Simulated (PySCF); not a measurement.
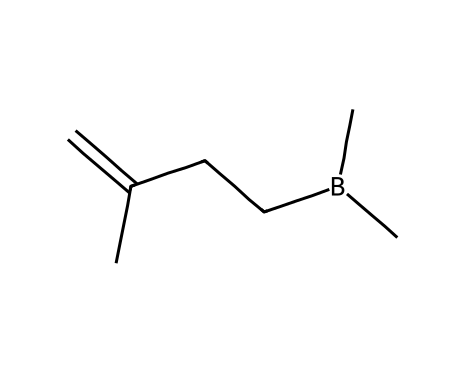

A structural formula.

Question: Transcribe the drawing into SMILES.

Answer: C=C(C)CCB(C)C

Question: Give the formula, hydrogens included.

Answer: C7H15B.

Question: An optimisation with PBE0-D3(BJ)/def2-SVP gave a structure of which point group?

Answer: C1. Other conformers may differ.

More results for the same structure follow; atom numbers are the same in all pictures, views and colours differ. The geometry was computed by an optimisation with PBE0-D3(BJ)/def2-SVP. No frequency run is at hand to confirm it as a minimum.

**NMR shielding**

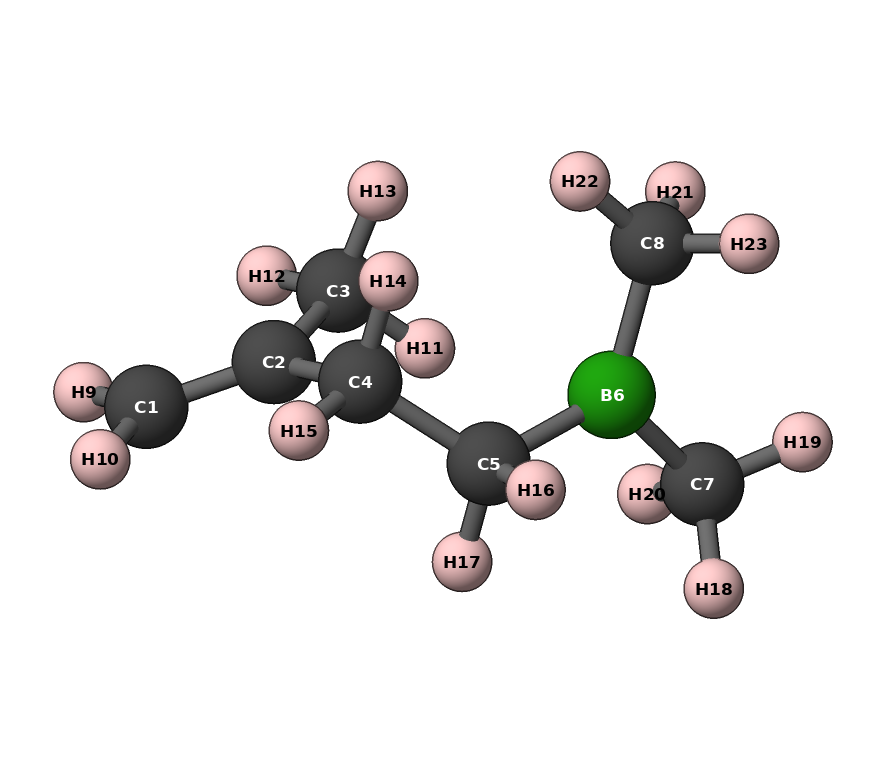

No frequency run is at hand to confirm it as a minimum. Properties computed with GIAO ωB97X-D/pcSseg-1 NMR shielding, non-relativistic, gas phase (PySCF 2.14.0). Principal shieldings σ11 ≤ σ22 ≤ σ33, span Ω = σ33 − σ11, skew κ = 3(σiso − σ22)/Ω.

Give the shielding tensors of the B atoms.

```tsv
atom	σ11	σ22	σ33	σiso	Ω	κ
B6	−35.7	−29.9	120.1	18.2	155.8	0.93
```

Shieldings and span in ppm.

**Electronic properties**

No frequency run is at hand to confirm it as a minimum. Level of theory: PBE0/pcSseg-1, gas phase (PySCF 2.14.0).

Question: Estimate the dipole moment.

Answer: 0.55 D.

Question: Give the HOMO energy (Kohn–Sham orbital) at this level.

Answer: −7.01 eV.

Question: What is the HOMO–LUMO gap?

Answer: 6.73 eV.

**Core levels**

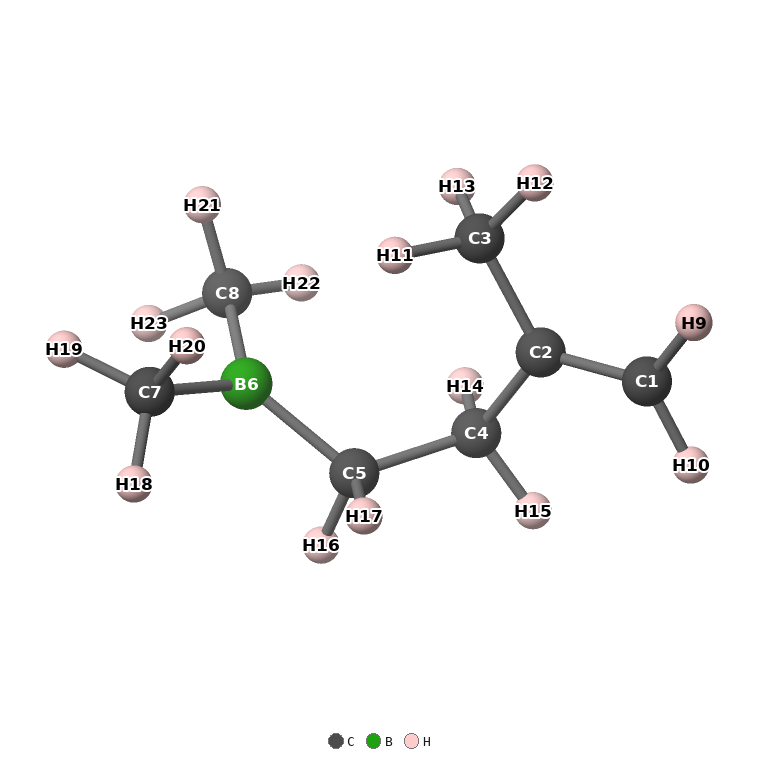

No frequency run is at hand to confirm it as a minimum. Level of theory: delta-SCF UKS SCAN, pcX-2 on the ionised atom, pcseg-1 elsewhere, spin-free X2C (PySCF 2.14.0).

Give the core-electron binding energies (to vacuum) of C1 1s, C2 1s, C3 1s, C4 1s, C5 1s, B6 1s, C7 1s.

| atom | level | binding energy (eV) |
| --- | --- | --- |
| C1 | 1s | 289.6 |
| C2 | 1s | 290.3 |
| C3 | 1s | 290.6 |
| C4 | 1s | 290.4 |
| C5 | 1s | 289.7 |
| B6 | 1s | 195.1 |
| C7 | 1s | 289.8 |

**Bond orders**

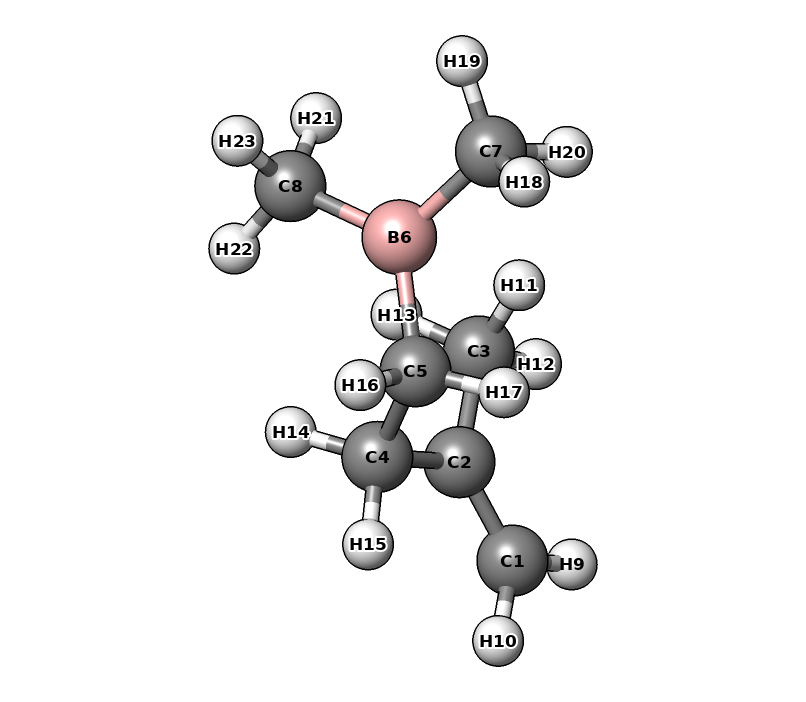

Every bond is drawn as one stick. No frequency run is at hand to confirm it as a minimum. Method: PBE0/pcSseg-1 (PySCF 2.14.0).

Question: Which bond between heavy atoms has the highest Mayer bond order?

Answer: C1–C2, 1.98, at a length of 1.338 Å.

List the Mayer bond orders of C1–C2, C2–C3, C2–C4, C4–C5, C5–B6, B6–C7, B6–C8 (bonds between heavy atoms, one of each equivalent set).

```tsv
bond	Mayer order	length (Å)
C1–C2	1.98	1.338
C2–C3	1.05	1.500
C2–C4	1.02	1.506
C4–C5	1.04	1.533
C5–B6	1.00	1.578
B6–C7	1.05	1.576
B6–C8	1.07	1.575
```

Timing: 4 timed runs behind this (inputs of 23 atoms) took 2.3 to 10 min of wall time each, on one thread of Intel Xeon at 2.5 GHz. Of these: wB97X-D/pcSseg-1 NMR shielding, 2.3 min; PBE0/pcSseg-1 NMR shielding, 2.5 min; PBE0-D3(BJ)/def2-SVP geometry optimisation, 10 min. The times give a sense of scale, and aren't a controlled comparison. The hosts were shared with other jobs.
